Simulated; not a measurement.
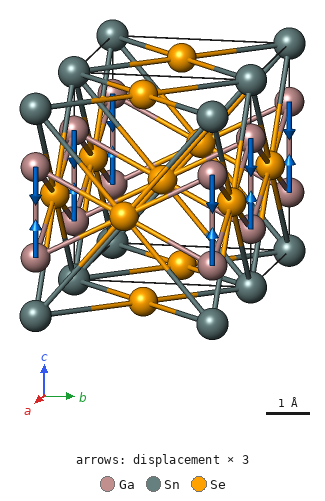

A relaxation of a crystal of Ga2SnSe3 (a generated structure, set up in P4/mmm) (coarse preliminary run). The starting structure is drawn; blue arrows show the displacements (the part carried along by the change of the cell is left out), 3 times their true length.

Style: ball-and-stick. Shown: the cell of the calculation, repeated 2 × 1 × 1 with one cell outlined, slightly off an axis.

Theory: DFT PBE, scalar-relativistic, plane waves, PAW.

Input file:
```yaml
crystal:
  lattice:
    - [4.28641142, 0.0, 0.0]
    - [0.0, 4.28641142, 0.0]
    - [0.0, 0.0, 5.01790057]
  atoms:
    - { symbol: Ga, position: [0.0, 0.0, 0.71842139] }
    - { symbol: Ga, position: [0.0, 0.0, 0.28157861] }
    - { symbol: Sn, position: [0.0, 0.0, 0.0] }
    - { symbol: Se, position: [0.0, 0.5, 0.5] }
    - { symbol: Se, position: [0.5, 0.0, 0.5] }
    - { symbol: Se, position: [0.5, 0.5, 0.0] }
basis:
  ecutwfc: 420
kpoints:
  mp_grid: { grid: [4, 4, 4] }
hamiltonian:
  xc: pbe
scf:
  occupations: { method: gaussian, width: 0.1 }
  lower_state_search: "off"
output:
  forces: true
  stress: true
  eigenvalues: true
relax:
  adjacent_minimum: "off"
  f_tol: 0.04
  max_steps: 70
  cell: { stress_tol: 0.4 }
```

Command:
```bash
dft run input.yaml --threads 1 --pin off --max-ram 2560MiB --backend cpu --events-out ev --progress --plain --runs-dir out
```

### Describe the change and its energy.

The largest moves relative to the cell, 0.31 Å, are those of Ga1 and Ga2. Ga1 goes along −c. Se and Sn stay in place. The volume changes by +84.0 %, with a = b 4.286 → 4.296 Å (+0.2 %), c 5.018 → 9.193 Å (+83.2 %). Some distances before and after: Sn3–Se4 3.300 → 5.074 Å, Se4–Se6 3.300 → 5.074 Å, Ga1–Sn3 1.413 → 2.903 Å, Ga1–Ga2 2.192 → 3.388 Å. Near contacts open, among them: Ga1–Ga2 (2.19 → 3.39 Å). Bond angles that change, for instance: Ga1–Se4–Ga1 125.8° → 103.5°, Se4–Ga1–Se4 125.8° → 103.5°, Se4–Ga1–Se5 78.0° → 67.5°. The space group stays P4/mmm (No. 123). The energy falls by 66.655 eV per cell of the calculation in 22 accepted moves (25 points after the start). The largest force component goes from 110 to 0.011 eV/Å. Pressure: 232.43 GPa at the start and −0.05 GPa at the end. The SCF was repeated 3 times at an unchanged geometry on a basis and grid sized afresh for the cell, which shifted the energy by 1.422 eV per cell of the calculation at most. The run took 63 s on 1 thread of AMD EPYC 9R45 96-Core Processor (Zen 5) (shared host), peak memory 0.57 GiB.
